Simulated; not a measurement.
H₆NOSi···F

```xyz
10

Si   -0.5385   -0.0340   -0.1596
O     0.7608   -0.9281    0.7686
H    -0.7593   -0.0729   -1.6222
H    -1.6730    0.0285    0.7801
N     0.3373    1.4665   -0.1176
H     0.2584   -1.8205    0.3605
F    -0.8155   -1.9846   -0.2882
H     1.6499   -0.7197    0.4634
H     0.2845    2.0773   -0.9157
H     0.4955    1.9875    0.7306
```

A transition-state structure; geometry: PBE0-D4/def2-TZVP.

Computed with RKS PBE0-D4/def2-TZVPP.

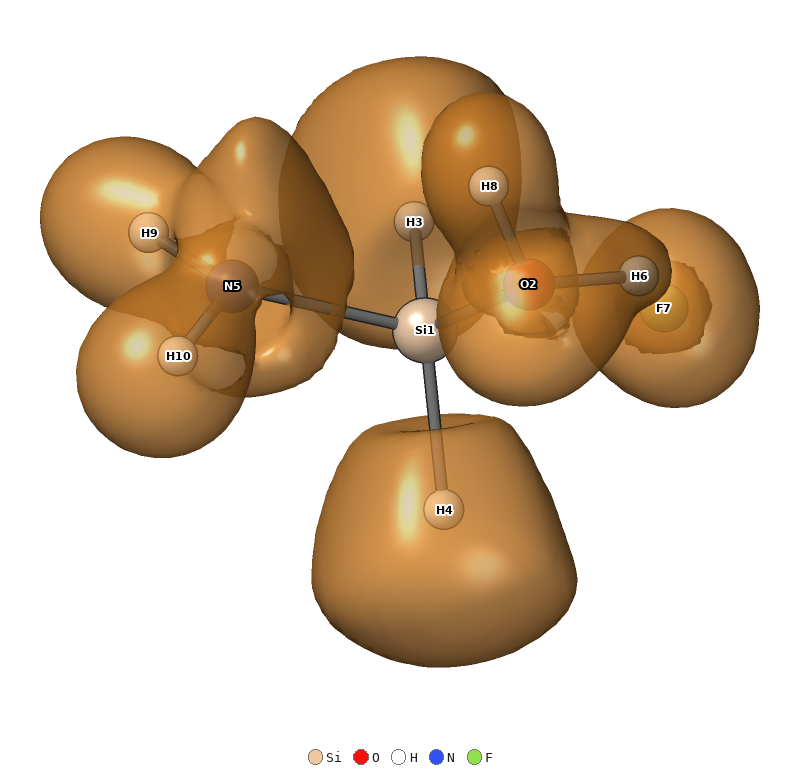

Figure 1. Isosurface of the electron localisation function at 0.75 (orange), seen from one side. Core shells and regions of very low density are left out.

### Describe the localisation domains.

At this value the surface marks out two regions around hydrogen nuclei, one region wrapped around F (its valence shell), one joined region spread over several atoms (H, N), in which their bonds and any lone pairs are merged and one joined region spread over several atoms (H, O), in which their bonds and any lone pairs are merged. Along the contacts the grid gives the following. F7···H6 (1.27 Å): the ELF climbs to about 0.85 towards the hydrogen, whose own shell it is. Si–N (1.74 Å): the ELF peaks at about 0.90 between the atoms; a shared but strongly polarised pair.

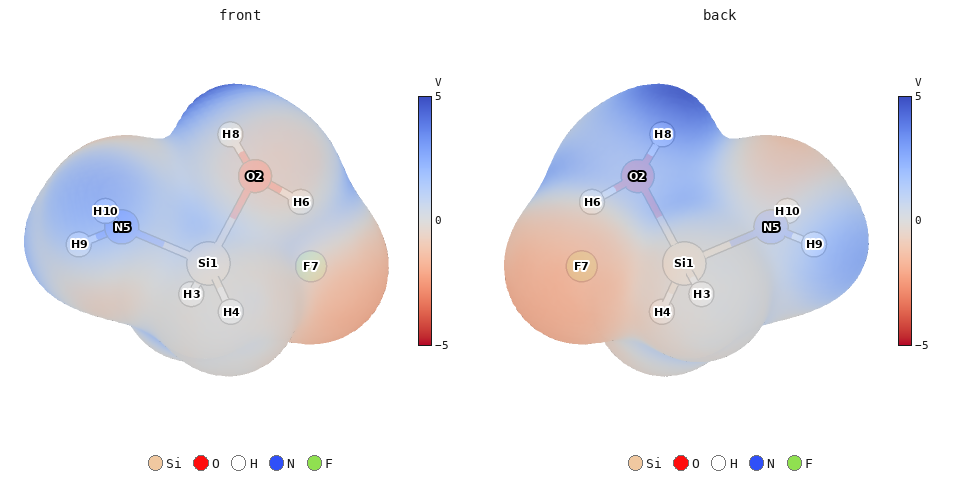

Figure 2. The molecular electrostatic potential painted on the density surface at 0.004 e/bohr³, seen from the front and from behind; the colour scale runs from red (negative) to blue (positive).

### Where is the surface potential most negative and most positive?

The most negative region (about −1.8 V) lies over F7, the most positive (about +4.2 V) over H8.

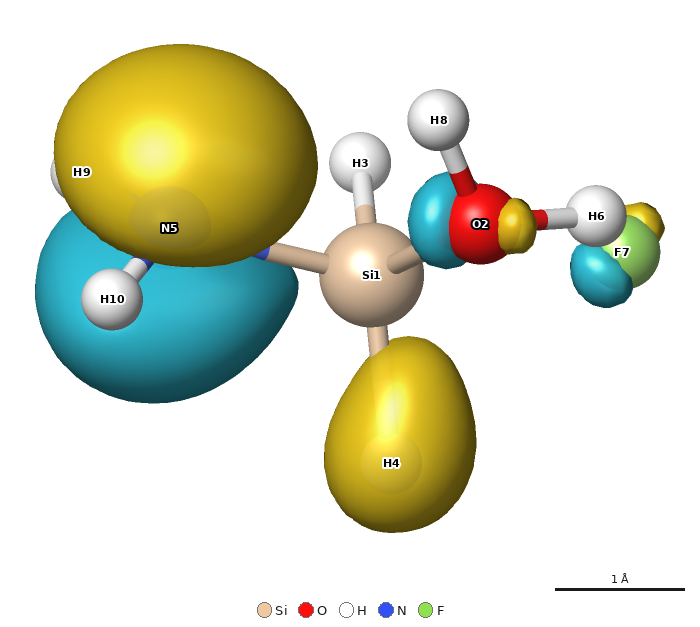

Figure 3. The HOMO at ±0.15 Å⁻³ᐟ² (yellow and cyan are the two phases), seen from one side.

### Where does this orbital lie, and at what energy?

By Hirshfeld shares it lies mainly on N5 (about 65 %) and H4 (about 5 %). Its energy is −7.44 eV.

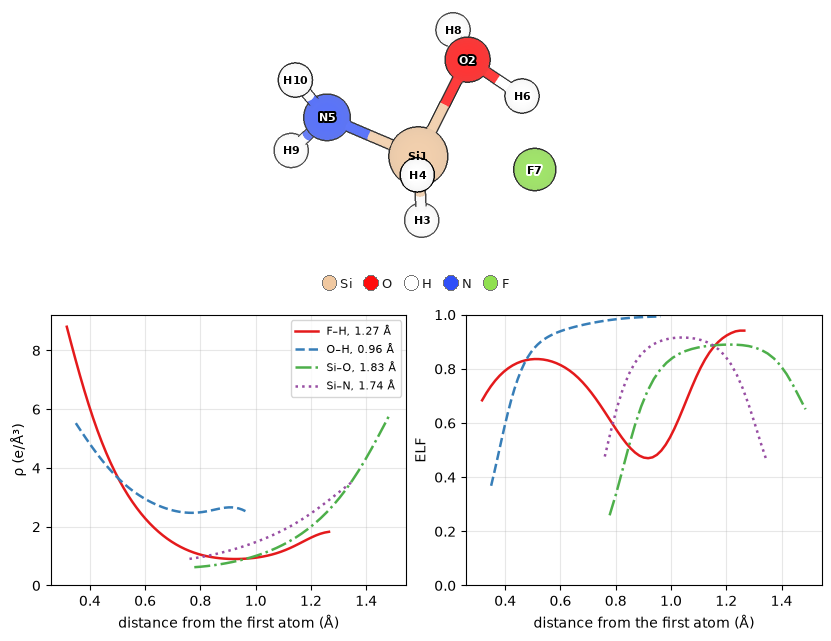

Figure 4. Total electron density and electron localisation function along straight lines between neighbouring atoms. The curves leave out the atomic cores. The structure is drawn too.

### Compare the contacts.

F7···H6 (1.27 Å): the density falls to about 0.9 e/Å³ on the way; the ELF climbs to about 0.85 towards the hydrogen.
O–H (0.96 Å): the density is about 3.9 e/Å³ at the midpoint; the ELF climbs to about 1 towards the hydrogen: a covalent bond by its length.
Si–O (1.83 Å): the density is about 0.8 e/Å³ at the midpoint; the ELF peaks at about 0.90 between the atoms; a shared but strongly polarised pair.
Si–N (1.74 Å): ρ is about 1.1 e/Å³ halfway; the ELF peaks at about 0.90 between the atoms, as expected for a shared but strongly polarised pair.

Time and hardware: the PBE0-D4/def2-TZVPP run behind this (10 atoms in its input) took 1.7 s of wall time on 4 threads of Arm Neoverse V2. Command: `dft run in.yaml --threads 4 --pin off --events-out ev --progress --plain --max-ram 9574MiB`. The host was shared, so the time is rough. The program was a development build.
